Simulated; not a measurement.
# HfNb3F: one candidate of a structure search

Where does this trial cell of HfNb3F go when cell and atoms are let free?

Method: DFT PBE, scalar-relativistic, plane waves, PAW.

2 further runs of the same task are left out: 1 that didn't finish, 1 set aside as unsound or not needed.

**1. The system as given**

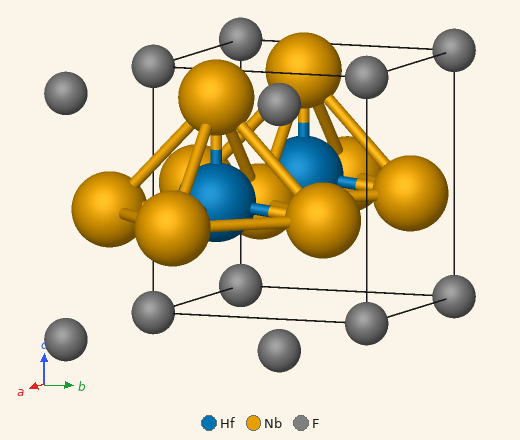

Start, viewed slightly off an axis; hafnium blue, niobium amber, fluorine grey. 2×1×1 cells are drawn. Atoms on the faces are drawn again on the opposite ones.

Coordinates:

```cif
data_structure
_symmetry_space_group_name_H-M 'P 1'
_symmetry_Int_Tables_number 1
_cell_length_a 3.9145
_cell_length_b 3.9145
_cell_length_c 4.2138
_cell_angle_alpha 90.000
_cell_angle_beta 90.000
_cell_angle_gamma 90.000
_cell_volume 64.57
loop_
_atom_site_label
_atom_site_type_symbol
_atom_site_fract_x
_atom_site_fract_y
_atom_site_fract_z
_atom_site_occupancy
Hf1 Hf 0.50000 0.50000 0.52510 1
Nb1 Nb 0.50000 0.50000 0.95090 1
Nb2 Nb 0.50000 0.00000 0.47420 1
Nb3 Nb 0.00000 0.50000 0.47420 1
F1 F 0.00000 0.00000 0.00000 1
```

The cell is invented: species swapped into a database cell of RbNbO3 (P4mm, No. 99), with F on the Rb sites, Hf on the Nb sites and Nb on the O sites. The dimensions are guesses.

**2. Probe: one point on a coarse mesh**

Contents of input.yaml:

```yaml
crystal:
  lattice:
    - [3.91449855, 0.0, 0.0]
    - [0.0, 3.91449855, 0.0]
    - [0.0, 0.0, 4.21375389]
  atoms:
    - { symbol: Hf, position: [0.5, 0.5, 0.52509999] }
    - { symbol: Nb, position: [0.5, 0.5, 0.95090002] }
    - { symbol: Nb, position: [0.5, 0.0, 0.47420001] }
    - { symbol: Nb, position: [0.0, 0.5, 0.47420001] }
    - { symbol: F, position: [0.0, 0.0, 0.0] }
basis:
  ecutwfc: 420
kpoints:
  mp_grid: { grid: [4, 4, 4] }
hamiltonian:
  xc: pbe
scf:
  occupations: { method: gaussian, width: 0.1 }
  lower_state_search: "off"
output:
  forces: true
  stress: true
  eigenvalues: true
```

On the command line:

```sh
> dft run input.yaml --threads 1 --pin off --max-ram 2560MiB --backend cpu --events-out ev --progress --plain --runs-dir out
```

Log, shortened:

```text
Warning: RAYON_NUM_THREADS=1 ignored (pool sized by the plan → 1); use --threads N
[...]
Pseudopotentials: kind: paw
Pseudopotential: Hf, paw, valence charge 26, recommended cutoff 420 eV (normal), Hf.paw
Pseudopotential: Nb, paw, valence charge 13, recommended cutoff 420 eV (normal), Nb.paw
Pseudopotential: F, paw, valence charge 7, recommended cutoff 420 eV (normal), F.paw
Functional definition: PBE
[...]
Crystal: 5 atoms, lattice volume = 64.569 Å³
Basis set: ecut = 420 eV, 1263 PW (Γ), exchange–correlation on 54×54×60 points (8 copies of the dense FFT grid, shifted against one another)
Bands: 44, of which v1, the nominal top of the filled ones, is band 36 counted from 1 (35 counted from 0)
Symmetry: 8 space group operations
Space group: P4mm (ITA 99), of the structure as read, at distance tolerance 4.0e-5 Å
k-points: 18 of 64 (time reversal used)
[...]
SCF iter   1: F=—  HF=-30154.998279 eV  |F-HF|=—  |Δ(HF+E_count)|=         —  Δρ=4.93e-2  dr2=1.96e0  ethr=1.77e-3  ⟨swp⟩=5.7  Hψ=3456  notcnv=0  defer=1
[...]
SCF iter  10: F=-30154.486531 eV  HF=-30154.486531 eV  |F-HF|=1.50e-8  |Δ(HF+E_count)|=   1.74e-8  Δρ=3.94e-6  dr2=1.30e-8  ethr=1.39e-10  ⟨swp⟩=10.4  Hψ=3183  notcnv=0
[...]
SCF converged after 10 iterations
Free energy (F): -30154.486531 eV
[...]
E sigma→0 (E₀):  -30154.466073 eV
Entropy (-TS):   -0.040917 eV (-8.183 meV/atom)
Fermi energy:    23.407055 eV
[...]
--- Forces (eV/Å), atoms counted from 1 ---
  atom   1  Hf     0.00000000     0.00000000   -15.71961972
  atom   2  Nb     0.00000000     0.00000000    25.62414355
  atom   3  Nb    -0.00000000     0.00000000    -5.10347011
  atom   4  Nb    -0.00000000     0.00000000    -5.10347011
  atom   5  F      0.00000000     0.00000000     0.30265668
[...]
--- Stress (GPa, compression-positive) ---
      179.846215       0.000000       0.000000
        0.000000     179.846215       0.000000
        0.000000       0.000000     194.160690
  P = ⅓ Tr σ = 184.6177 GPa (1846.177 kbar)
--- Band table (eV; the first three rows and the last of 18) ---
[...]
```

Run time: 5.6 s. Hardware: 1 thread of Intel Xeon Platinum 8259CL at 2.50GHz (Skylake/Cascade Lake), shared host; peak memory 0.39 GiB.

From the probe: pressure 184.6 GPa, largest force 25.62 eV/Å, gap on this mesh none (metal). A guess like this is first relaxed loosely on the coarse mesh.

**3. Coarse relaxation**

Changes to input.yaml since step 2:

```diff
@@ -24 +24,6 @@
   eigenvalues: true
+relax:
+  adjacent_minimum: "off"
+  f_tol: 0.04
+  max_steps: 70
+  cell: { stress_tol: 0.4 }
```

On the command line:

```sh
> dft run input.yaml --threads 1 --pin off --max-ram 2560MiB --backend cpu --events-out ev --progress --plain --runs-dir out
```

Log:

```text
Warning: RAYON_NUM_THREADS=1 ignored (pool sized by the plan → 1); use --threads N
Engine: dft, x86_64-unknown-linux-gnu
[... 5 set-up lines as earlier in the session ...]
  parameter kappa = 0.804
  parameter beta = 0.06672455060314922
  exchange = pbe_x(kappa = kappa, mu = beta*pi^2/3)
  correlation = pbe_c(beta = beta)
Crystal: 5 atoms, lattice volume = 64.569 Å³
Basis set: ecut = 420 eV, 1263 PW (Γ), exchange–correlation on 54×54×60 points (8 copies of the dense FFT grid, shifted against one another)
Bands: 44, of which v1, the nominal top of the filled ones, is band 36 counted from 1 (35 counted from 0)
[... 2 set-up lines as earlier in the session ...]
k-points: 18 of 64 (time reversal used)
Non-local potential: Hf, projectors of the file, l = 0: 3, l = 1: 2, l = 2: 2, l = 3: 3
Non-local potential: Nb, projectors of the file, l = 0: 3, l = 1: 2, l = 2: 2, l = 3: 1
Non-local potential: F, projectors of the file, l = 0: 2, l = 1: 2, l = 2: 1
PAW form: soft (Blöchl's): semilocal exchange-correlation on the pseudo side does not see the compensation charge
PAW one-centre angular grid: Hf, 590 points (default); XC on 64 Gauss nodes
PAW one-centre angular grid: Nb, 590 points (default); XC on 64 Gauss nodes
PAW one-centre angular grid: F, 110 points (default); XC on 64 Gauss nodes
Initial density: superposition of atomic densities (neutral atoms: chi_scale 0, normalization atom), corrected by the library's trained network
Initial wavefunctions: pseudopotential atomic-orbital guess
Functional: x = pbe(κ = 0.804, μ = 0.2195149727645171), c = pbe(β = 0.06672455060314922)
SCF iter   1: F=—  HF=-30154.998278 eV  |F-HF|=—  |Δ(HF+E_count)|=         —  Δρ=4.93e-2  dr2=1.96e0  ethr=1.77e-3  ⟨swp⟩=5.7  Hψ=3456  notcnv=0  defer=1
preconditioner: auto → Kerker (q_TF=auto, 2.778 Å⁻¹)  [metal: Δε(μ)=0.015 eV  Ē_g=17.615 eV  σ=0.100 eV  W_gap=0.09  n_scr=26 (ndim 8)  ℏωp=35.5 eV  f_vac=0.000  D(μ)=6.08/eV (n_scr^D=80)]
SCF iter   2: F=—  HF=-30154.611324 eV  |F-HF|=—  |Δ(HF+E_count)|=   3.87e-1  Δρ=2.66e-2  dr2=6.54e-1  ethr=1.77e-3  ⟨swp⟩=2.0  Hψ=1032  notcnv=0  defer=23
SCF iter   3: F=—  HF=-30154.531269 eV  |F-HF|=—  |Δ(HF+E_count)|=   8.01e-2  Δρ=8.90e-3  dr2=5.87e-2  ethr=9.08e-4  ⟨swp⟩=2.1  Hψ=1228  notcnv=0  defer=25
SCF iter   4: F=—  HF=-30154.492121 eV  |F-HF|=—  |Δ(HF+E_count)|=   3.91e-2  Δρ=4.35e-3  dr2=1.77e-2  ethr=8.16e-5  ⟨swp⟩=2.2  Hψ=1702  notcnv=0  defer=26
SCF iter   5: F=—  HF=-30154.486905 eV  |F-HF|=—  |Δ(HF+E_count)|=   5.22e-3  Δρ=1.62e-3  dr2=3.09e-3  ethr=2.45e-5  ⟨swp⟩=2.0  Hψ=1091  notcnv=0  defer=26
SCF iter   6: F=—  HF=-30154.486493 eV  |F-HF|=—  |Δ(HF+E_count)|=   4.12e-4  Δρ=4.66e-4  dr2=1.11e-4  ethr=4.29e-6  ⟨swp⟩=2.1  Hψ=945  notcnv=0  defer=26
SCF iter   7: F=—  HF=-30154.486494 eV  |F-HF|=—  |Δ(HF+E_count)|=   8.46e-7  Δρ=1.49e-4  dr2=1.08e-5  ethr=1.54e-7  ⟨swp⟩=2.0  Hψ=1419  notcnv=0  defer=26
SCF iter   8: F=—  HF=-30154.486531 eV  |F-HF|=—  |Δ(HF+E_count)|=   3.75e-5  Δρ=6.17e-5  dr2=1.76e-6  ethr=1.50e-8  ⟨swp⟩=2.0  Hψ=1422  notcnv=0  defer=26
SCF iter   9: F=—  HF=-30154.486531 eV  |F-HF|=—  |Δ(HF+E_count)|=   2.17e-7  Δρ=1.35e-5  dr2=1.26e-7  ethr=2.45e-9  ⟨swp⟩=2.0  Hψ=1418  notcnv=0  defer=26
SCF iter  10: F=-30154.486531 eV  HF=-30154.486531 eV  |F-HF|=1.50e-8  |Δ(HF+E_count)|=   1.75e-8  Δρ=3.94e-6  dr2=1.30e-8  ethr=1.39e-10  ⟨swp⟩=10.4  Hψ=3183  notcnv=0
SCF 1 converged in 10 iterations: F = -30154.486531 eV  dr2 = 1.30e-8
relax step   1: F+E_penalty+E_count = -30154.48653121 eV  Δ(F+E_penalty+E_count) = +0.000e0 eV  max|allowed force component| = 2.562e1 eV/Å  Δτ_max = 0.0000 Å  P = +184.618 GPa  Ω = 64.569 Å³  (10 SCF iters, dr2 threshold 1.00e-7 eV, accepted)
[... from here on, the SCF cycles and remarks between the steps are left out ...]
relax step   2: F+E_penalty+E_count = -30165.18211746 eV  Δ(F+E_penalty+E_count) = -1.070e1 eV  max|allowed force component| = 3.199e0 eV/Å  Δτ_max = 0.1493 Å  P = +99.766 GPa  Ω = 74.182 Å³  energy of the carried Pulay correction = -5.556e-2 eV  (10 SCF iters, dr2 threshold 5.00e-7 eV, accepted)
relax step   3: F+E_penalty+E_count = -30170.17228865 eV  Δ(F+E_penalty+E_count) = -4.990e0 eV  max|allowed force component| = 2.081e0 eV/Å  Δτ_max = 0.0343 Å  P = +56.447 GPa  Ω = 84.077 Å³  energy of the carried Pulay correction = -1.053e-1 eV  (10 SCF iters, dr2 threshold 5.00e-7 eV, accepted)
relax step   4: F+E_penalty+E_count = -30173.17999205 eV  Δ(F+E_penalty+E_count) = -3.008e0 eV  max|allowed force component| = 1.879e0 eV/Å  Δτ_max = 0.0510 Å  P = +24.296 GPa  Ω = 95.381 Å³  energy of the carried Pulay correction = -1.548e-1 eV  (10 SCF iters, dr2 threshold 5.00e-7 eV, accepted)
relax step   5: F+E_penalty+E_count = -30175.10996680 eV  Δ(F+E_penalty+E_count) = -1.930e0 eV  max|allowed force component| = 1.957e0 eV/Å  Δτ_max = 0.1866 Å  P = +4.542 GPa  Ω = 104.380 Å³  energy of the carried Pulay correction = -1.895e-1 eV  (9 SCF iters, dr2 threshold 5.00e-7 eV, accepted)
relax step   6: F+E_penalty+E_count = -30177.11463700 eV  Δ(F+E_penalty+E_count) = -2.005e0 eV  max|allowed force component| = 2.199e0 eV/Å  Δτ_max = 0.1963 Å  P = -3.241 GPa  Ω = 108.402 Å³  energy of the carried Pulay correction = -2.039e-1 eV  (10 SCF iters, dr2 threshold 5.00e-7 eV, accepted)
relax step   7: F+E_penalty+E_count = -30178.05094732 eV  Δ(F+E_penalty+E_count) = -9.363e-1 eV  max|allowed force component| = 1.691e0 eV/Å  Δτ_max = 0.1953 Å  P = -6.902 GPa  Ω = 111.844 Å³  energy of the carried Pulay correction = -2.158e-1 eV  (10 SCF iters, dr2 threshold 5.00e-7 eV, accepted)
relax step   8: F+E_penalty+E_count = -30178.79075883 eV  Δ(F+E_penalty+E_count) = -7.398e-1 eV  max|allowed force component| = 1.545e0 eV/Å  Δτ_max = 0.1921 Å  P = -1.516 GPa  Ω = 107.880 Å³  energy of the carried Pulay correction = -2.021e-1 eV  (9 SCF iters, dr2 threshold 5.00e-7 eV, accepted)
relax step   9: F+E_penalty+E_count = -30179.33217801 eV  Δ(F+E_penalty+E_count) = -5.414e-1 eV  max|allowed force component| = 9.373e-1 eV/Å  Δτ_max = 0.1981 Å  P = +2.135 GPa  Ω = 104.956 Å³  energy of the carried Pulay correction = -1.916e-1 eV  (9 SCF iters, dr2 threshold 5.00e-7 eV, accepted)
relax step  10: F+E_penalty+E_count = -30179.50877344 eV  Δ(F+E_penalty+E_count) = -1.766e-1 eV  max|allowed force component| = 5.622e-1 eV/Å  Δτ_max = 0.1963 Å  P = +1.832 GPa  Ω = 105.213 Å³  energy of the carried Pulay correction = -1.926e-1 eV  (8 SCF iters, dr2 threshold 5.00e-7 eV, accepted)
relax step  11: F+E_penalty+E_count = -30179.50032828 eV  Δ(F+E_penalty+E_count) = +8.445e-3 eV  max|allowed force component| = 5.008e-1 eV/Å  Δτ_max = 0.0601 Å  P = -2.127 GPa  Ω = 107.032 Å³  energy of the carried Pulay correction = -1.991e-1 eV  (7 SCF iters, dr2 threshold 5.00e-7 eV, rejected (line search))
relax step  12: F+E_penalty+E_count = -30179.54547904 eV  Δ(F+E_penalty+E_count) = -3.671e-2 eV  max|allowed force component| = 4.417e-2 eV/Å  Δτ_max = 0.0544 Å  P = +0.555 GPa  Ω = 105.918 Å³  energy of the carried Pulay correction = -1.951e-1 eV  (9 SCF iters, accepted)
relax step  13: F+E_penalty+E_count = -30179.54474112 eV  Δ(F+E_penalty+E_count) = +7.379e-4 eV  max|allowed force component| = 1.015e-2 eV/Å  Δτ_max = 0.0075 Å  P = -0.094 GPa  Ω = 106.314 Å³  energy of the carried Pulay correction = -1.965e-1 eV  (6 SCF iters, dr2 threshold 5.00e-7 eV, accepted)
relax step  14: F+E_penalty+E_count = -30180.60544798 eV  Δ(F+E_penalty+E_count) = -1.061e0 eV  max|allowed force component| = 2.067e-2 eV/Å  Δτ_max = 0.0000 Å  P = +9.990 GPa  Ω = 106.314 Å³  stress off target by 1.69e1 GPa  SCF on the basis re-selected at this cell (its energy is not comparable with the rows above)  (9 SCF iters)
relax step  15: F+E_penalty+E_count = -30180.91870458 eV  Δ(F+E_penalty+E_count) = -3.133e-1 eV  max|allowed force component| = 3.517e-1 eV/Å  Δτ_max = 0.0070 Å  P = +5.432 GPa  Ω = 111.106 Å³  energy of the carried Pulay correction = -5.311e-3 eV  (8 SCF iters, dr2 threshold 5.00e-7 eV, accepted)
relax step  16: F+E_penalty+E_count = -30181.14956997 eV  Δ(F+E_penalty+E_count) = -2.309e-1 eV  max|allowed force component| = 3.295e-1 eV/Å  Δτ_max = 0.0189 Å  P = +2.051 GPa  Ω = 116.512 Å³  energy of the carried Pulay correction = -1.390e-2 eV  (8 SCF iters, dr2 threshold 5.00e-7 eV, accepted)
relax step  17: F+E_penalty+E_count = -30181.26903900 eV  Δ(F+E_penalty+E_count) = -1.195e-1 eV  max|allowed force component| = 2.095e-1 eV/Å  Δτ_max = 0.0168 Å  P = +0.706 GPa  Ω = 119.695 Å³  energy of the carried Pulay correction = -2.064e-2 eV  (8 SCF iters, dr2 threshold 5.00e-7 eV, accepted)
relax step  18: F+E_penalty+E_count = -30181.29928310 eV  Δ(F+E_penalty+E_count) = -3.024e-2 eV  max|allowed force component| = 2.578e-2 eV/Å  Δτ_max = 0.0242 Å  P = -0.367 GPa  Ω = 122.925 Å³  energy of the carried Pulay correction = -2.740e-2 eV  (8 SCF iters, dr2 threshold 5.00e-7 eV, accepted)
relax step  19: F+E_penalty+E_count = -30181.30152013 eV  Δ(F+E_penalty+E_count) = -2.237e-3 eV  max|allowed force component| = 1.904e-2 eV/Å  Δτ_max = 0.0029 Å  P = -0.032 GPa  Ω = 122.282 Å³  energy of the carried Pulay correction = -2.615e-2 eV  (6 SCF iters, dr2 threshold 5.00e-7 eV, accepted)
relax step  20: F+E_penalty+E_count = -30181.36780402 eV  Δ(F+E_penalty+E_count) = -6.628e-2 eV  max|allowed force component| = 1.922e-2 eV/Å  Δτ_max = 0.0000 Å  P = +0.506 GPa  Ω = 122.282 Å³  stress off target by 1.36e0 GPa  SCF on the basis re-selected at this cell (its energy is not comparable with the rows above)  (8 SCF iters)
relax step  21: F+E_penalty+E_count = -30181.37560568 eV  Δ(F+E_penalty+E_count) = -7.802e-3 eV  max|allowed force component| = 4.219e-2 eV/Å  Δτ_max = 0.0063 Å  P = +0.128 GPa  Ω = 123.457 Å³  energy of the carried Pulay correction = -1.076e-3 eV  (7 SCF iters, dr2 threshold 5.00e-7 eV, accepted)
relax step  22: F+E_penalty+E_count = -30181.37618561 eV  Δ(F+E_penalty+E_count) = -5.799e-4 eV  max|allowed force component| = 2.305e-2 eV/Å  Δτ_max = 0.0066 Å  P = +0.010 GPa  Ω = 124.258 Å³  energy of the carried Pulay correction = -1.817e-3 eV  (7 SCF iters, dr2 threshold 1.11e-7 eV, accepted)
relax step  23: F+E_penalty+E_count = -30181.37830483 eV  Δ(F+E_penalty+E_count) = -2.119e-3 eV  max|allowed force component| = 2.309e-2 eV/Å  Δτ_max = 0.0000 Å  P = +0.020 GPa  Ω = 124.258 Å³  stress off target by 1.07e-1 GPa  SCF on the basis re-selected at this cell (its energy is not comparable with the rows above)  (6 SCF iters)
basis re-selected at this cell: Δ(F+E_penalty+E_count) = -2.119e-3 eV, ΔP = +0.010 GPa vs the last step (what re-selecting the basis moved, of the pressure what is left beyond the Pulay correction that the steps carried, after the strain that the cell walked since its last selection, with what the two solves' SCF thresholds leave and, on support functions, any second-order correction that the steps lacked; it is no measure of the basis error at this ecutwfc). This SCF's stress stands 1.07e-1 GPa from its target on what of the cell is left free (relax.cell.stress_tol is 4.00e-1 GPa) and its largest allowed force component is 2.31e-2 eV/Å (relax.f_tol is 4.00e-2 eV/Å): within both
SCF converged after 6 iterations
Free energy (F): -30181.378305 eV
Harris-Foulkes:  -30181.378305 eV  (|F-HF|=3.93e-10)
Internal energy: -30181.357692 eV  (E = F + TS)
E sigma→0 (E₀):  -30181.367998 eV
Entropy (-TS):   -0.020613 eV (-4.123 meV/atom)
Fermi energy:    10.796235 eV
--- Per-component energies (eV) ---
  E_band       = -713.960834
  E_kinetic    = 1815.399658
  E_local      = -12393.042203  (includes V_loc(G=0)·N_el)
  E_nonlocal   = -804.507595
  E_hartree    = 5319.659770
  E_xc         = -902.140866
  E_vxc        = -1001.496947  (∫ρ·V_xc dr)
  E_paw        = -16350.347807  (= ΣΔE_a)
  E_vpaw       = 1030.363537  (= ΣTr[D̂ρ^β])
  E_aug_tail   = 0.002072  (compensation charges beyond the density's cutoff)
  E_ewald      = -6866.380719
  E_smearing   = -0.020613  (= −TS)
  E_closure    = -0.000000  (closes the sum)
  Σ components = -30181.378305   (vs F -30181.378305, Δ=0.00e0)
--- Forces (eV/Å), atoms counted from 1 ---
  atom   1  Hf     0.00000000     0.00000000     0.00856128
  atom   2  Nb     0.00000000    -0.00000000    -0.02309628
  atom   3  Nb    -0.00000000     0.00000000     0.00739587
  atom   4  Nb     0.00000000    -0.00000000     0.00739587
  atom   5  F     -0.00000000     0.00000000    -0.00028897
  max |Σ_I F_I| component: 3.22e-5 eV/Å
--- Stress (GPa, compression-positive) ---
       -0.023155      -0.000000      -0.000000
       -0.000000      -0.023155       0.000000
       -0.000000       0.000000       0.106723
  P = ⅓ Tr σ = 0.0201 GPa (0.201 kbar)
--- Band table (eV; the first three rows and the last of 18) ---
  k-point 0: bands = ["-51.2090", "-44.0865", "-43.9435", "-43.6205", "-20.7334", "-20.7334", "-20.2747", "-20.2747", "-20.2479", "-20.1430", "-19.9492", "-19.8430", "-19.8430", "-19.4795", "-19.2509", "-19.2509", "-15.8745", "-1.1975", "-1.1938", "-1.1938", "-1.1931", "-1.1855", "-1.1709", "-1.1709", "2.6905", "2.6905", "3.3276", "5.8396", "7.7153", "7.8736", "9.1218", "9.4158", "9.4158", "10.3417", "10.7761", "10.7761", "11.1515", "11.5322", "11.9435", "11.9435", "12.2076", "12.3813", "12.9767", "13.9932"]
[... 3 lines left out ...]
--- Relaxed structure (20 steps of the walk, 19 accepted, 3 SCFs on fresh bases) ---
  F+E_penalty+E_count = -30181.37830483 eV   max|allowed force component| = 2.309e-2 eV/Å   (the final SCF, on the basis selected at the relaxed cell)
  cell:  # Å, volume = 124.2578 Å³
    - [4.444989125387487, -2.255056296765058e-33, -1.9074017843471117e-32]
    - [-2.255056296765058e-33, 4.444989125387487, 0.0]
    - [-2.0532187165034415e-32, 0.0, 6.2890087711742195]
  atoms:
    - { symbol: Hf, position: [0.5, 0.5, 0.5502832251917964] }
    - { symbol: Nb, position: [0.5, 0.5, 1.0489138090224766] }
    - { symbol: Nb, position: [0.5, 6.566863136683476e-67, 0.2802249289868234] }
    - { symbol: Nb, position: [1.5930586416941336e-33, 0.5, 0.2802249289868234] }
    - { symbol: F, position: [-2.7591158368963654e-33, 0.0, 0.264753137812081] }
```

Wall time 2.8 min (1 thread of Intel Xeon Platinum 8259CL at 2.50GHz (Skylake/Cascade Lake), shared host); peak memory 0.45 GiB.

Relaxation path:

| step | energy from step 1 (eV/cell) | largest force component (eV/Å) | pressure (GPa) | volume (Å³) |
| --- | --- | --- | --- | --- |
| 1 | 0.0000 | 25.6241 | 184.62 | 64.57 |
| 2 | -10.6956 | 3.1995 | 99.77 | 74.18 |
| 3 | -15.6858 | 2.0813 | 56.45 | 84.08 |
| 4 | -18.6935 | 1.8788 | 24.30 | 95.38 |
| 5 | -20.6234 | 1.9566 | 4.54 | 104.38 |
| 6 | -22.6281 | 2.1989 | -3.24 | 108.40 |
| 7 | -23.5644 | 1.6914 | -6.90 | 111.84 |
| 8 | -24.3042 | 1.5446 | -1.52 | 107.88 |
| 9 | -24.8456 | 0.9373 | 2.14 | 104.96 |
| 10 | -25.0222 | 0.5622 | 1.83 | 105.21 |
| 11 | -25.0138 | 0.5008 | -2.13 | 107.03 |
| 12 | -25.0589 | 0.0442 | 0.55 | 105.92 |
| 13 | -25.0582 | 0.0101 | -0.09 | 106.31 |
| 14 | -26.1189 | 0.0207 | 9.99 | 106.31 |
| 15 | -26.4322 | 0.3518 | 5.43 | 111.11 |
| 16 | -26.6630 | 0.3295 | 2.05 | 116.51 |
| 17 | -26.7825 | 0.2095 | 0.71 | 119.69 |
| 18 | -26.8128 | 0.0258 | -0.37 | 122.93 |
| 19 | -26.8150 | 0.0190 | -0.03 | 122.28 |
| 20 | -26.8813 | 0.0192 | 0.51 | 122.28 |
| 21 | -26.8891 | 0.0422 | 0.13 | 123.46 |
| 22 | -26.8897 | 0.0231 | 0.01 | 124.26 |
| 23 | -26.8918 | 0.0231 | 0.02 | 124.26 |

Step 1 is the start. Steps 14, 20, 23 each repeat the geometry before them on a plane-wave basis chosen anew, so the energy can jump there without any move. Step 11 was tried and not accepted.

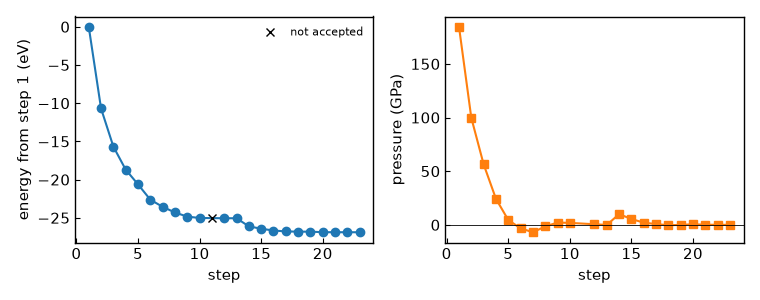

Energy and pressure along the relaxation.

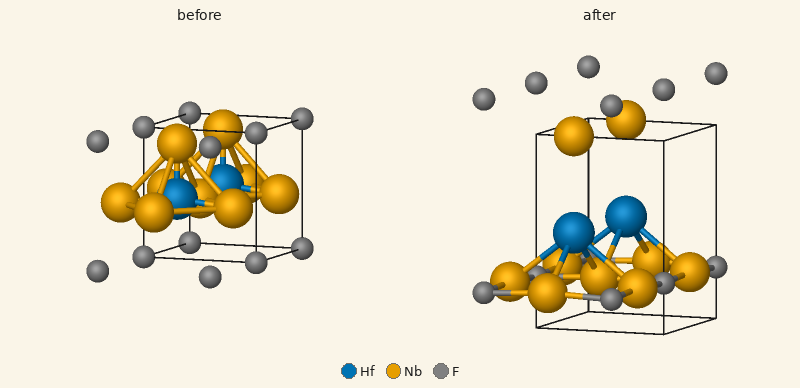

The structure before (left) and after (right) the relaxation, drawn at the same scale.

|  | before | after | change |
| --- | --- | --- | --- |
| a (Å) | 3.914 | 4.445 | +13.6 % |
| b (Å) | 3.914 | 4.445 | +13.6 % |
| c (Å) | 4.214 | 6.289 | +49.2 % |
| volume (Å³/atom) | 12.91 | 24.85 | +92.4 % |
| shortest distance (Å) | 1.794 | 2.225 | +24.0 % |
| space group (0.01 Å) | P4mm | P4mm | same |

The run keeps the 8 symmetry operations of the start, so it could not have lowered the symmetry.

(Continued in part 2 of 2.)
